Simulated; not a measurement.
# How the conductance of Rh/BeO/Rh changes with thickness

How fast does the current through Rh/BeO/Rh fall with each added layer? Both electrodes are Rh fcc(111); the barrier is BeO wurtzite(0001) (whole bilayers). In the first transport cell, after relaxation, the nearest pair of electrode and barrier is Rh–O at 2.14 Å, along the normal, at the lower face and Rh–Be at 2.49 Å, along the normal, at the upper one. All share a net of side 2.709 Å, which strains the lower electrode by +0.0 % and the barrier by +0.0 %, against typed lattice constants near PBE's. The first steps treat the bulk electrodes alone.

Method: PBE DFT, plane waves, PAW files, in the first sound run; inputs show where later runs differ.

### Step 1. Starting point

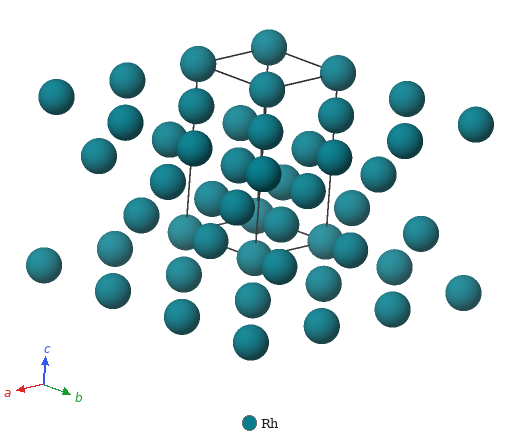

Start, viewed from a free direction; rhodium blue. 3×3×1 cells are drawn. Some periodic images of atoms are drawn too.

### Step 2. The strained electrode

The electrode is held to the junction's net and relaxed along the normal; its spacing is used for the ideal lead layers.

Input file input.yaml:

```yaml
crystal:
  lattice:
    - [2.709, 0.0, 0.0]
    - [-1.3545, 2.3460628189, 0.0]
    - [0.0, 0.0, 6.6324154088]
  atoms:
    - { symbol: Rh, position: [0.0, 0.0, 0.0] }
    - { symbol: Rh, position: [0.3333333333, 0.6666666667, 0.3333333333] }
    - { symbol: Rh, position: [0.6666666667, 0.3333333333, 0.6666666667] }
kpoints:
  mp_grid: { grid: [18, 18, 5] }
scf:
  occupations: { method: fermi_dirac, width: 0.1 }
  max_iter: 150
hamiltonian:
  xc: pbe
relax:
  f_tol: 0.01
  max_steps: 40
  cell: { fix: [a, b, angles] }
```

Command:

```bash
dft run input.yaml --threads 4 --pin off --max-ram 10240MiB --backend cpu --events-out ev --progress --plain --runs-dir out
```

Numbers of over 12 decimals in the logs are rounded to 6 here.

Log:

```text
Engine: dft, aarch64-unknown-linux-gnu
Pseudopotentials: kind: paw
Pseudopotential: Rh, paw, valence charge 17, recommended cutoff 420 eV (normal), Rh.paw
Functional definition: PBE
  parameter kappa = 0.804
  parameter beta = 0.066725
  exchange = pbe_x(kappa = kappa, mu = beta*pi^2/3)
  correlation = pbe_c(beta = beta)
Crystal: 3 atoms, lattice volume = 42.152 Å³
Basis set: ecut = 420 eV, 845 PW (Γ), exchange–correlation on 40×40×90 points (8 copies of the dense FFT grid, shifted against one another)
Bands: 31, of which v1, the nominal top of the filled ones, is band 26 counted from 1 (25 counted from 0)
Symmetry: 36 space group operations
Space group: R-3m (ITA 166), of the structure as read, at distance tolerance 3.5e-5 Å
k-points: 165 of 1620
Non-local potential: Rh, projectors of the file, l = 0: 3, l = 1: 2, l = 2: 2, l = 3: 1
PAW form: soft (Blöchl's): semilocal exchange-correlation on the pseudo side does not see the compensation charge
PAW one-centre angular grid: Rh, 590 points (default); XC on 64 Gauss nodes
Initial density: superposition of atomic densities (neutral atoms: chi_scale 0, normalization atom), corrected by the library's trained network
Initial wavefunctions: pseudopotential atomic-orbital guess
Functional: x = pbe(κ = 0.804, μ = 0.219515), c = pbe(β = 0.066725)
SCF iter   1: F=—  HF=-19208.729586 eV  |F-HF|=—  |Δ(HF+E_count)|=         —  Δρ=2.81e-3  dr2=1.05e-3  ethr=1.77e-3  ⟨swp⟩=5.0  Hψ=17221  notcnv=0
preconditioner: auto → Kerker (q_TF=auto, 2.816 Å⁻¹)  [metal: Δε(μ)=0.011 eV  Ē_g=6.673 eV  σ=0.100 eV  W_gap=0.03  n_scr=10 (ndim 8)  ℏωp=29.7 eV  f_vac=0.000  D(μ)=4.27/eV (n_scr^D=50)]
SCF iter   2: F=—  HF=-19208.732332 eV  |F-HF|=—  |Δ(HF+E_count)|=   2.75e-3  Δρ=1.52e-3  dr2=2.41e-4  ethr=2.05e-6  ⟨swp⟩=2.6  Hψ=11163  notcnv=0
SCF iter   3: F=—  HF=-19208.732548 eV  |F-HF|=—  |Δ(HF+E_count)|=   2.16e-4  Δρ=3.34e-4  dr2=2.35e-5  ethr=4.73e-7  ⟨swp⟩=2.0  Hψ=7223  notcnv=0
SCF iter   4: F=—  HF=-19208.732504 eV  |F-HF|=—  |Δ(HF+E_count)|=   4.41e-5  Δρ=7.21e-5  dr2=1.24e-6  ethr=4.61e-8  ⟨swp⟩=2.1  Hψ=6756  notcnv=0
iter 5 did not close the SCF: its close was put off for the readings that it lacked (scf_convergence_deferred on its scf_iter line)
SCF iter   5: F=-19208.732504 eV  HF=-19208.732504 eV  |F-HF|=1.51e-8  |Δ(HF+E_count)|=   2.19e-8  Δρ=1.29e-5  dr2=4.29e-8  ethr=2.42e-9  ⟨swp⟩=2.0  Hψ=7136  notcnv=0
SCF iter   6: F=-19208.732504 eV  HF=-19208.732504 eV  |F-HF|=1.27e-9  |Δ(HF+E_count)|=   1.74e-8  Δρ=3.38e-6  dr2=3.30e-9  ethr=8.40e-11  ⟨swp⟩=1.7  Hψ=15617  notcnv=0
SCF 1 converged in 6 iterations: F = -19208.732504 eV  dr2 = 3.30e-9
  greatest PAW one-centre occupation: 1.000 electrons in one spin orbital (limit 2), on the Rh atom at site 2 (counted from 0), in its partial waves of l = 0
relax step   1: F+E_penalty+E_count = -19208.73250365 eV  Δ(F+E_penalty+E_count) = +0.000e0 eV  max|allowed force component| = 5.335e-27 eV/Å  Δτ_max = 0.0000 Å  P = +0.319 GPa  Ω = 42.152 Å³  fix = [a, b, alpha, beta, gamma]  reactions: a +0.241, b +0.241 GPa  (6 SCF iters, dr2 threshold 1.00e-7 eV, accepted)
Crystal: 3 atoms, lattice volume = 42.221 Å³
Initial density: handed on by an earlier stage of this run
Initial wavefunctions: those handed on with the density
iter 1 solved again at ethr=5.62e-8 eV; its pass at ethr=3.10e-3 eV (dr2=2.87e-5 eV) is discarded
SCF iter   1: F=—  HF=-19208.732539 eV  |F-HF|=—  |Δ(HF+E_count)|=         —  Δρ=3.01e-4  dr2=1.50e-5  ethr=5.62e-8  ⟨swp⟩=2.8  Hψ=22939  notcnv=0
preconditioner: auto → Kerker (q_TF=auto, 2.816 Å⁻¹)  [metal: Δε(μ)=0.013 eV  Ē_g=6.659 eV  σ=0.100 eV  W_gap=0.03  n_scr=10 (ndim 8)  ℏωp=29.7 eV  f_vac=0.000  D(μ)=4.27/eV (n_scr^D=50)]
SCF iter   2: F=—  HF=-19208.732487 eV  |F-HF|=—  |Δ(HF+E_count)|=   5.20e-5  Δρ=1.44e-4  dr2=3.51e-6  ethr=2.93e-8  ⟨swp⟩=1.6  Hψ=6546  notcnv=0
iter 3 did not close the SCF: its close was put off for the readings that it lacked (scf_convergence_deferred on its scf_iter line)
SCF iter   3: F=-19208.732487 eV  HF=-19208.732487 eV  |F-HF|=1.78e-9  |Δ(HF+E_count)|=   4.44e-7  Δρ=2.53e-5  dr2=1.34e-7  ethr=6.88e-9  ⟨swp⟩=2.4  Hψ=7792  notcnv=0
iter 4 did not close the SCF: its close was put off for the readings that it lacked (scf_convergence_deferred on its scf_iter line)
SCF iter   4: F=-19208.732487 eV  HF=-19208.732487 eV  |F-HF|=2.04e-10  |Δ(HF+E_count)|=   1.22e-8  Δρ=5.88e-6  dr2=5.38e-9  ethr=2.62e-10  ⟨swp⟩=2.4  Hψ=7781  notcnv=0
iter 5 did not close the SCF: its close was put off for the readings that it lacked (scf_convergence_deferred on its scf_iter line)
SCF iter   5: F=-19208.732487 eV  HF=-19208.732487 eV  |F-HF|=5.82e-11  |Δ(HF+E_count)|=  4.77e-10  Δρ=2.00e-6  dr2=7.12e-10  ethr=1.06e-11  ⟨swp⟩=1.3  Hψ=6128  notcnv=0
SCF iter   6: F=-19208.732487 eV  HF=-19208.732487 eV  |F-HF|=2.18e-11  |Δ(HF+E_count)|=  1.09e-10  Δρ=6.59e-7  dr2=5.99e-11  ethr=1.40e-12  ⟨swp⟩=1.0  Hψ=15003  notcnv=0
SCF 2 converged in 6 iterations: F = -19208.732487 eV  dr2 = 5.99e-11
relax step   2: F+E_penalty+E_count = -19208.73248668 eV  Δ(F+E_penalty+E_count) = +1.697e-5 eV  max|allowed force component| = 1.202e-28 eV/Å  Δτ_max = 0.0000 Å  P = -0.097 GPa  Ω = 42.221 Å³  energy of the carried Pulay correction = -4.690e-5 eV  fix = [a, b, alpha, beta, gamma]  reactions: a +0.022, b +0.022 GPa  (6 SCF iters, dr2 threshold 3.00e-7 eV, accepted)
Crystal: 3 atoms, lattice volume = 42.193 Å³
iter 1 solved again at ethr=1.02e-8 eV; its pass at ethr=3.10e-3 eV (dr2=5.21e-6 eV) is discarded
SCF iter   1: F=—  HF=-19208.732584 eV  |F-HF|=—  |Δ(HF+E_count)|=         —  Δρ=1.25e-4  dr2=2.65e-6  ethr=1.02e-8  ⟨swp⟩=2.7  Hψ=22699  notcnv=0
preconditioner: auto → Kerker (q_TF=auto, 2.816 Å⁻¹)  [metal: Δε(μ)=0.014 eV  Ē_g=6.665 eV  σ=0.100 eV  W_gap=0.04  n_scr=10 (ndim 8)  ℏωp=29.7 eV  f_vac=0.000  D(μ)=4.26/eV (n_scr^D=50)]
SCF iter   2: F=—  HF=-19208.732536 eV  |F-HF|=—  |Δ(HF+E_count)|=   4.82e-5  Δρ=5.97e-5  dr2=6.06e-7  ethr=5.19e-9  ⟨swp⟩=1.8  Hψ=6735  notcnv=0
iter 3 did not close the SCF: its close was put off for the readings that it lacked (scf_convergence_deferred on its scf_iter line)
SCF iter   3: F=-19208.732536 eV  HF=-19208.732536 eV  |F-HF|=1.46e-10  |Δ(HF+E_count)|=   7.79e-8  Δρ=1.06e-5  dr2=2.31e-8  ethr=1.19e-9  ⟨swp⟩=2.3  Hψ=7640  notcnv=0
iter 4 did not close the SCF: its close was put off for the readings that it lacked (scf_convergence_deferred on its scf_iter line)
SCF iter   4: F=-19208.732536 eV  HF=-19208.732536 eV  |F-HF|=5.09e-11  |Δ(HF+E_count)|=   2.19e-9  Δρ=2.20e-6  dr2=7.59e-10  ethr=4.53e-11  ⟨swp⟩=2.4  Hψ=8022  notcnv=0
iter 5 did not close the SCF: its close was put off for the readings that it lacked (scf_convergence_deferred on its scf_iter line)
SCF iter   5: F=-19208.732536 eV  HF=-19208.732536 eV  |F-HF|=3.64e-12  |Δ(HF+E_count)|=  9.46e-11  Δρ=7.27e-7  dr2=1.00e-10  ethr=1.49e-12  ⟨swp⟩=1.7  Hψ=7453  notcnv=0
SCF iter   6: F=-19208.732536 eV  HF=-19208.732536 eV  |F-HF|=3.64e-12  |Δ(HF+E_count)|=  7.28e-12  Δρ=2.24e-7  dr2=7.00e-12  ethr=1.00e-12  ⟨swp⟩=1.0  Hψ=10890  notcnv=0
SCF 3 converged in 6 iterations: F = -19208.732536 eV  dr2 = 7.00e-12
relax step   3: F+E_penalty+E_count = -19208.73253571 eV  Δ(F+E_penalty+E_count) = -4.903e-5 eV  max|allowed force component| = 1.387e-27 eV/Å  Δτ_max = 0.0000 Å  P = +0.074 GPa  Ω = 42.193 Å³  energy of the carried Pulay correction = -2.756e-5 eV  fix = [a, b, alpha, beta, gamma]  reactions: a +0.112, b +0.112 GPa  (6 SCF iters, dr2 threshold 2.78e-7 eV, accepted)
Initial wavefunctions: pseudopotential atomic-orbital guess (no wavefunctions were taken with the density)
iter 1 solved again at ethr=2.89e-8 eV; its pass at ethr=3.10e-3 eV (dr2=1.47e-5 eV) is discarded
SCF iter   1: F=—  HF=-19208.732565 eV  |F-HF|=—  |Δ(HF+E_count)|=         —  Δρ=2.17e-4  dr2=4.10e-7  ethr=2.89e-8  ⟨swp⟩=3.1  Hψ=31320  notcnv=0
preconditioner: auto → Kerker (q_TF=auto, 2.816 Å⁻¹)  [metal: Δε(μ)=0.014 eV  Ē_g=6.665 eV  σ=0.100 eV  W_gap=0.03  n_scr=10 (ndim 8)  ℏωp=29.7 eV  f_vac=0.000  D(μ)=4.26/eV (n_scr^D=50)]
SCF iter   2: F=—  HF=-19208.732553 eV  |F-HF|=—  |Δ(HF+E_count)|=   1.21e-5  Δρ=1.11e-4  dr2=1.06e-7  ethr=8.05e-10  ⟨swp⟩=1.2  Hψ=5289  notcnv=0
SCF iter   3: F=—  HF=-19208.732565 eV  |F-HF|=—  |Δ(HF+E_count)|=   1.16e-5  Δρ=9.67e-7  dr2=1.34e-10  ethr=2.08e-10  ⟨swp⟩=1.0  Hψ=5115  notcnv=0
iter 4 did not close the SCF: its close was put off for the readings that it lacked (scf_convergence_deferred on its scf_iter line)
SCF iter   4: F=-19208.732565 eV  HF=-19208.732565 eV  |F-HF|=7.28e-12  |Δ(HF+E_count)|=  8.73e-11  Δρ=3.89e-7  dr2=2.48e-11  ethr=1.00e-12  ⟨swp⟩=2.0  Hψ=6788  notcnv=0
iter 5 did not close the SCF: its close was put off for the readings that it lacked (scf_convergence_deferred on its scf_iter line)
SCF iter   5: F=-19208.732565 eV  HF=-19208.732565 eV  |F-HF|=0.00e0  |Δ(HF+E_count)|=    0.00e0  Δρ=6.61e-8  dr2=8.24e-13  ethr=1.00e-12  ⟨swp⟩=1.0  Hψ=5115  notcnv=0
iter 6 did not close the SCF: its close was put off for the readings that it lacked (scf_convergence_deferred on its scf_iter line)
SCF iter   6: F=-19208.732565 eV  HF=-19208.732565 eV  |F-HF|=3.64e-12  |Δ(HF+E_count)|=  3.64e-12  Δρ=1.29e-8  dr2=1.63e-14  ethr=1.00e-12  ⟨swp⟩=1.0  Hψ=5115  notcnv=0
iter 7 did not close the SCF: its close was put off for the readings that it lacked (scf_convergence_deferred on its scf_iter line)
SCF iter   7: F=-19208.732565 eV  HF=-19208.732565 eV  |F-HF|=0.00e0  |Δ(HF+E_count)|=  3.64e-12  Δρ=4.65e-9  dr2=2.84e-15  ethr=1.00e-12  ⟨swp⟩=1.0  Hψ=5115  notcnv=0
SCF iter   8: F=-19208.732565 eV  HF=-19208.732565 eV  |F-HF|=0.00e0  |Δ(HF+E_count)|=    0.00e0  Δρ=7.88e-10  dr2=1.23e-16  ethr=1.00e-12  ⟨swp⟩=2.0  Hψ=14037  notcnv=0
SCF 4 converged in 8 iterations: F = -19208.732565 eV  dr2 = 1.23e-16
relax step   4: F+E_penalty+E_count = -19208.73256467 eV  Δ(F+E_penalty+E_count) = -2.896e-5 eV  max|allowed force component| = 7.480e-29 eV/Å  Δτ_max = 0.0000 Å  P = +0.074 GPa  Ω = 42.193 Å³  fix = [a, b, alpha, beta, gamma]  reactions: a +0.111, b +0.111 GPa  stress off target by 2.08e-3 GPa on what of the cell is left free  SCF on the basis re-selected at this cell (its energy is not comparable with the rows above)  (8 SCF iters)
basis re-selected at this cell: Δ(F+E_penalty+E_count) = -2.896e-5 eV, ΔP = -0.000 GPa vs the last step (what re-selecting the basis moved, of the pressure what is left beyond the Pulay correction that the steps carried, after the strain that the cell walked since its last selection, with what the two solves' SCF thresholds leave and, on support functions, any second-order correction that the steps lacked; it is no m [...]
SCF converged after 8 iterations
Free energy (F): -19208.732565 eV
Harris-Foulkes:  -19208.732565 eV  (|F-HF|=0.00e0)
Internal energy: -19208.591395 eV  (E = F + TS)
E sigma→0 (E₀):  -19208.661980 eV
Entropy (-TS):   -0.141170 eV (-47.057 meV/atom)
Fermi energy:    21.739725 eV
--- Per-component energies (eV) ---
  E_band       = -284.028448
  E_kinetic    = 1718.352270
  E_local      = -4773.239988  (includes V_loc(G=0)·N_el)
  E_nonlocal   = 1063.684185
  E_hartree    = 1677.657431
  E_xc         = -665.237561
  E_vxc        = -835.082724  (∫ρ·V_xc dr)
  E_paw        = -10760.586946  (= ΣΔE_a)
  E_vpaw       = -813.059671  (= ΣTr[D̂ρ^β])
  E_aug_tail   = 0.002618  (compensation charges beyond the density's cutoff)
  E_ewald      = -7469.223404
  E_smearing   = -0.141170  (= −TS)
  E_closure    = -0.000000  (closes the sum)
  Σ components = -19208.732565   (vs F -19208.732565, Δ=0.00e0)
--- Forces (eV/Å), atoms counted from 1 ---
  atom   1  Rh    -0.00000000     0.00000000    -0.00000000
  atom   2  Rh     0.00000000     0.00000000    -0.00000000
  atom   3  Rh     0.00000000     0.00000000     0.00000000
  max |Σ_I F_I| component: 2.17e-29 eV/Å
--- Stress (GPa, compression-positive) ---
        0.111357      -0.000000      -0.000000
       -0.000000       0.111357      -0.000000
       -0.000000      -0.000000      -0.002083
  P = ⅓ Tr σ = 0.0735 GPa (0.735 kbar)
--- Relaxed structure (3 steps of the walk, 3 accepted, 1 SCFs on fresh bases) ---
  F+E_penalty+E_count = -19208.73256467 eV   max|allowed force component| = 7.480e-29 eV/Å   (the final SCF, on the basis selected at the relaxed cell)
  cell:  # Å, volume = 42.1926 Å³
    - [2.709000, 0, 0]
    - [-1.354500, 2.346063, 0]
    - [0, 0, 6.638772]
  atoms:
    - { symbol: Rh, position: [0, 0, 0] }
    - { symbol: Rh, position: [0.333333, 0.666667, 0.333333] }
    - { symbol: Rh, position: [0.666667, 0.333333, 0.666667] }
```

The job ended after 8.3 s (4 threads of Arm Neoverse V1, shared host; peak memory 0.39 GiB; 32 s of CPU time).

Little changed from the start: no atom moved by 0.005 Å and no cell edge by 0.1 %.

This step gave:

```
free energy  : -19208.7326 eV
Fermi energy : 21.74 eV
pressure     : 0.07354 GPa
```

[end of part 1 of 6]

[Logs are printed without paths, hosts, clocks, repeated set-up lines and the standing remarks that a program may print on its own settings, such as how far it seeks lower states.]

[Hosts, paths, dates, database ids (printed as entryN), source tags and the programs' standing remarks are cut or masked in the printed files.]
